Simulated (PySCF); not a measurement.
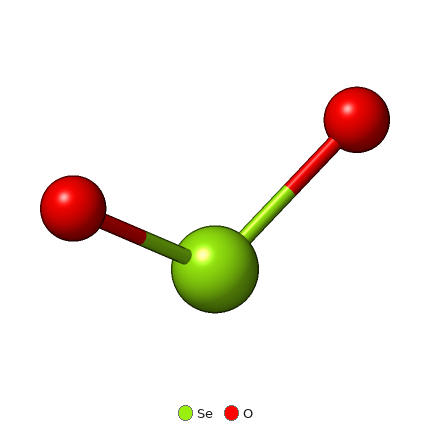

Ball-and-stick drawing of a structure. Every bond is drawn as one stick, whatever its order.

Charge −1, doublet.

What is the molecular formula?

SeO₂⁻, 3 atoms: 1 selenium and 2 oxygen.

How many bonds of each kind are drawn?

2 O–Se. Sticks follow a distance rule.

Give the symmetry (Schoenflies symbol).

C2v.

The parts below concern this one geometry. Atoms keep their numbers from picture to picture. The computed structure is the end point of a PBE0/def2-SVPD optimisation.

Geometry

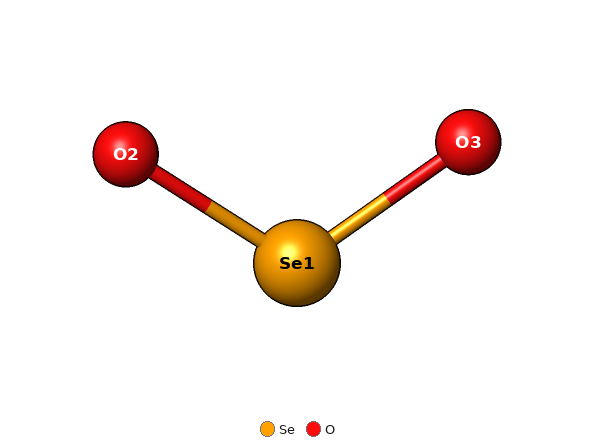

Atoms carry their numbers in the input.

Estimate the angles O2–Se1–O3.

| angle | degrees |
| --- | --- |
| O2–Se1–O3 | 112.3 |

Charges

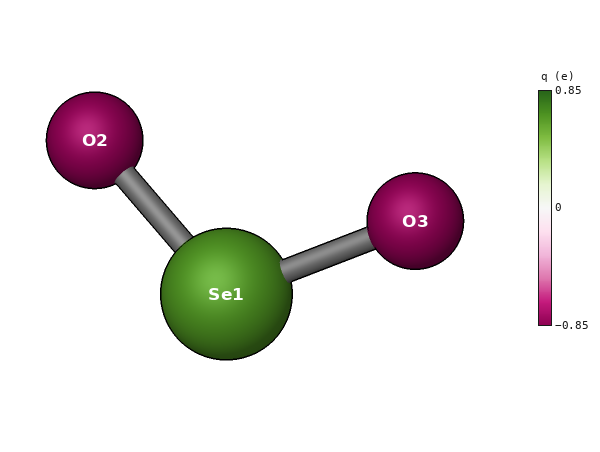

Atoms are coloured by their atomic polar tensor charges. Properties computed with UKS-based PBE0, Se def2-SVPD, O def2-SVPD; non-relativistic; density fitting (PySCF 2.14.0).

List the atomic polar tensor charges.

| atom | value (e) |
| --- | --- |
| Se1 | 0.67 |
| O2 | −0.83 |
| O3 | −0.83 |

Electronic properties

Method: UKS-based PBE0, Se def2-SVPD, O def2-SVPD; non-relativistic; density fitting (PySCF 2.14.0).

Computed properties:

- ⟨S²⟩ of the determinant: 0.756
- mean static polarisability: 48.7 bohr³
- ideal-gas entropy at 298 K (rigid rotor, harmonic): 270.8 J/(mol K)
- harmonic zero-point energy: 12.1 kJ/mol

Spin distribution

The questions are on Mulliken spin populations. Level of theory: UKS-based PBE0, Se def2-SVPD, O def2-SVPD; non-relativistic; density fitting (PySCF 2.14.0).

List the Mulliken spin populations.

```json
{"atom": "Se1", "value (e)": "0.62"}
{"atom": "O2", "value (e)": "0.19"}
{"atom": "O3", "value (e)": "0.19"}
```

Mulliken values depend strongly on the basis set.

Run time: the PySCF run behind this (3 atoms in its input) needed 28 s (wall time) on 4 threads (processor not recorded).
